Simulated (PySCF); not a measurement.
# CH2Se (methaneselone) at 6 levels

Wanted: a comparison of 6 runs (HF/STO-3G, HF/3-21G, CAM-B3LYP/def2-TZVPP, M06-2X/def2-TZVPP, wB97M-V/def2-TZVPP, SCS-MP2/def2-TZVPP) of CH2Se (methaneselone). 

The calculation is run with PySCF 2.14.0.

1 further run of the same task is left out (set aside as unsound or not needed).

## (1) The system as given

CH2Se has 4 atoms, charge 0, and is taken as a singlet. SMILES: `C=[Se]`. The coordinates come from a PBE0-D4/def2-TZVP relaxation.

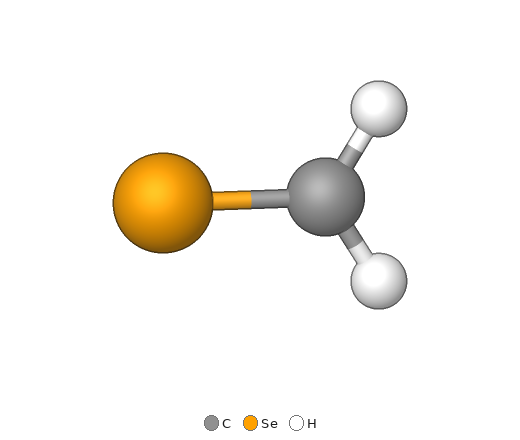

The structure, seen from a chosen angle (carbon grey, selenium orange, hydrogen white).

## (2) The energy at HF/STO-3G (run 1)

mol.xyz reads:

```xyz
4
CH2Se
C     -0.129440    -0.027430    -0.068180
Se     1.384110     0.293380     0.729180
H     -0.586530    -1.013730    -0.053570
H     -0.668140     0.747780    -0.607410
```

job.py reads:

```python
from pyscf import gto

mol = gto.M(
    atom='mol.xyz',
    max_memory=1860,
    charge=0,
    basis='sto-3g',
    verbose=4,
)

hf = mol.RHF()
hf.conv_tol = 1e-10
hf.kernel()
if not hf.converged:
    hf = hf.newton().run(hf.mo_coeff, hf.mo_occ)

energy = hf.e_tot
print(f'total energy: {energy:.8f} hartree')
```

Started as:

```bash
$ OMP_NUM_THREADS=1 python job.py
```

Output:

```text
PySCF version 2.14.0

[INPUT] num. atoms = 4
[INPUT] num. electrons = 42
[INPUT] charge = 0
[INPUT] spin (= nelec alpha-beta = 2S) = 0
[INPUT] symmetry False subgroup None
[INPUT] Mole.unit = angstrom
[INPUT] Symbol           X                Y                Z      unit          X                Y                Z       unit  Magmom
[INPUT]  1 C     -0.129440000000  -0.027430000000  -0.068180000000 AA   -0.244606149564  -0.051835187597  -0.128841527173 Bohr   0.0
[INPUT]  2 Se     1.384110000000   0.293380000000   0.729180000000 AA    2.615588826272   0.554407850425   1.377950495510 Bohr   0.0
[INPUT]  3 H     -0.586530000000  -1.013730000000  -0.053570000000 AA   -1.108381063841  -1.915672064255  -0.101232628493 Bohr   0.0
[INPUT]  4 H     -0.668140000000   0.747780000000  -0.607410000000 AA   -1.262601612867   1.413099401427  -1.147838545322 Bohr   0.0

nuclear repulsion = 82.5950507728859
number of shells = 13
number of NR pGTOs = 75
number of NR cGTOs = 25
basis = sto-3g
ecp = {}

******** <class 'pyscf.scf.hf.RHF'> ********
method = RHF
initial guess = minao
damping factor = 0
level_shift factor = 0
DIIS = <class 'pyscf.scf.diis.CDIIS'>
diis_start_cycle = 1
diis_space = 8
diis_damp = 0
SCF conv_tol = 1e-10
SCF conv_tol_grad = None
SCF max_cycles = 50
direct_scf = True
direct_scf_tol = 1e-13
Set gradient conv threshold to 1e-05
Initial guess from minao.
init E= -2408.70972970181
  HOMO = -0.422222117140343  LUMO = -0.133859702268259  gap/eV = 7.84674
cycle= 1 E= -2411.84926082556  delta_E= -3.14  |g|= 0.618  |ddm|= 2.51
  HOMO = -0.132539730581349  LUMO = 0.0772734317910972  gap/eV = 5.70931
cycle= 2 E= -2411.94626113289  delta_E= -0.097  |g|= 0.553  |ddm|= 1.91
  HOMO = -0.215406541106694  LUMO = 0.156697610123214  gap/eV = 10.12547
cycle= 3 E= -2412.05016695877  delta_E= -0.104  |g|= 0.0375  |ddm|= 0.784
  HOMO = -0.238920816737104  LUMO = 0.167032417530858  gap/eV = 11.04655
cycle= 4 E= -2412.05086702924  delta_E= -0.0007  |g|= 0.00606  |ddm|= 0.0863
  HOMO = -0.239631033293338  LUMO = 0.161872314133256  gap/eV = 10.92546
cycle= 5 E= -2412.05089693493  delta_E= -2.99e-05  |g|= 0.00314  |ddm|= 0.0181
  HOMO = -0.240119723802456  LUMO = 0.162718777621423  gap/eV = 10.96179
cycle= 6 E= -2412.05090426505  delta_E= -7.33e-06  |g|= 0.00113  |ddm|= 0.00923
  HOMO = -0.240472522715825  LUMO = 0.162731867432378  gap/eV = 10.97175
cycle= 7 E= -2412.05090547242  delta_E= -1.21e-06  |g|= 8.4e-05  |ddm|= 0.00513
  HOMO = -0.240502434653286  LUMO = 0.162773415689408  gap/eV = 10.97369
cycle= 8 E= -2412.05090547895  delta_E= -6.53e-09  |g|= 3.31e-06  |ddm|= 0.000424
  HOMO = -0.240500945285524  LUMO = 0.162771573027455  gap/eV = 10.97360
cycle= 9 E= -2412.05090547896  delta_E= -2.27e-12  |g|= 3.78e-07  |ddm|= 8.27e-06
  HOMO = -0.240500852203529  LUMO = 0.162771543222654  gap/eV = 10.97360
Extra cycle  E= -2412.05090547896  delta_E= -3.18e-12  |g|= 1.95e-07  |ddm|= 8.47e-07
converged SCF energy = -2412.05090547896
total energy: -2412.05090548 hartree
```

It took 0.76 s on 1 thread of Arm Neoverse V1, shared host; peak memory 0.12 GiB.

## (3) The energy at HF/3-21G (run 2)

run.py reads:

```python
from pyscf import gto

mol = gto.Mole()
mol.atom = '''
C     -0.244606    -0.051835    -0.128842
Se     2.615589     0.554408     1.377950
H     -1.108381    -1.915672    -0.101233
H     -1.262602     1.413099    -1.147839
'''
mol.max_memory = 1860
mol.verbose = 3
mol.unit = 'bohr'
mol.charge = 0
mol.basis = '3-21g'
mol.build()

mf = mol.RHF()
mf.conv_tol = 1e-10
mf.kernel()
if not mf.converged:
    mf = mf.newton().run(mf.mo_coeff, mf.mo_occ)

energy = mf.e_tot
print('Final energy', energy)
```

Started as:

```bash
$ OMP_NUM_THREADS=1 python run.py
```

Output:

```text
converged SCF energy = -2427.24976777945
Final energy -2427.2497677794518
```

It took 0.76 s on 1 thread of Arm Neoverse V1, shared host; peak memory 0.12 GiB.

Runs 3 to 5 aren't shown in full; the table further down has their settings and results.

## (4) The energy at SCS-MP2/def2-TZVPP (run 6)

job.py reads:

```python
from pyscf import gto, mp

mol = gto.M(
    atom='''
C     -0.244606    -0.051835    -0.128842
Se     2.615589     0.554408     1.377950
H     -1.108381    -1.915672    -0.101233
H     -1.262602     1.413099    -1.147839
''',
    basis='def2-tzvpp',
    verbose=4,
    max_memory=1860,
    unit='bohr',
)

hf = mol.RHF()
hf.conv_tol = 1e-10
hf.kernel()
if not hf.converged:
    hf = hf.newton().run(hf.mo_coeff, hf.mo_occ)

pt = mp.MP2(hf, frozen=10).run()
energy = hf.e_tot + 1.2 * pt.e_corr_os + pt.e_corr_ss / 3
print('Final energy', energy)
```

Started as:

```bash
$ OMP_NUM_THREADS=1 python job.py
```

Output:

```text
PySCF version 2.14.0

[... 60 lines left out ...]
converged SCF energy = -2438.84671737493
[... 1 line left out ...]
******** <class 'pyscf.mp.mp2.RMP2'> ********
nocc = 11, nmo = 97
frozen orbitals 10
E(RMP2) = -2439.28087432218  E_corr = -0.434156947248254
E(SCS-RMP2) = -2439.26599040223  E_corr = -0.419273027302885
E_corr(same-spin) = -0.117363818532715
E_corr(oppo-spin) = -0.316793128715539
Final energy -2439.265990402234
```

Wall time 3.6 s (1 thread of Arm Neoverse V1, shared host); peak memory 0.29 GiB.

## (5) The series

| run | level | integration grid | nlc grid | energy (Eh) | dipole moment (D) of the reference | HOMO energy (eV) | LUMO energy (eV) | wall time |
| --- | --- | --- | --- | --- | --- | --- | --- | --- |
| 1 | HF/STO-3G | – | – | -2412.050905 | 1.84 | -6.54 | 4.43 | 0.76 s |
| 2 | HF/3-21G | – | – | -2427.249768 | 1.78 | -8.76 | 1.19 | 0.76 s |
| 3 | CAM-B3LYP/def2-TZVPP | 5 | – | -2440.931719 | 1.55 | -7.73 | -1.64 | 25 s |
| 4 | M06-2X/def2-TZVPP | 5 | – | -2440.834353 | 1.54 | -7.56 | -1.91 | 41 s |
| 5 | wB97M-V/def2-TZVPP | 5 | 1 | -2440.675580 | 1.52 | -8.60 | -0.63 | 59 s |
| 6 | SCS-MP2/def2-TZVPP | – | – | -2439.265990 | 1.98 | -9.01 | 0.80 | 3.6 s |

## (6) What came out

| quantity | value |
| --- | --- |
| run 6: total energy | -2439.26599 Eh |
| run 6: dipole moment (Hartree–Fock density) | 1.98 D |
| run 6: HOMO energy (Hartree–Fock orbitals) | -9.01 eV |
| run 6: LUMO energy (Hartree–Fock orbitals) | 0.80 eV |
| run 6: HOMO–LUMO gap (Hartree–Fock orbitals) | 9.80 eV |
| run 6: correlation energy (10 core orbitals frozen) | -419.3 mEh |

**Reading.** Over runs 1, 2, 3, 4, 5 the dipole moment (its size) runs from 1.52 D (wB97M-V/def2-TZVPP) to 1.84 D (HF/STO-3G). The two ends differ in method and basis. Over runs 1, 2, 3, 4, 5 the HOMO–LUMO gap runs from 5.65 eV (M06-2X/def2-TZVPP) to 10.97 eV (HF/STO-3G). Totals of different functionals can't be ranked against each other. In run 1 the basis is minimal, so the values are rough. All runs together took 2.2 min, the longest 59 s.
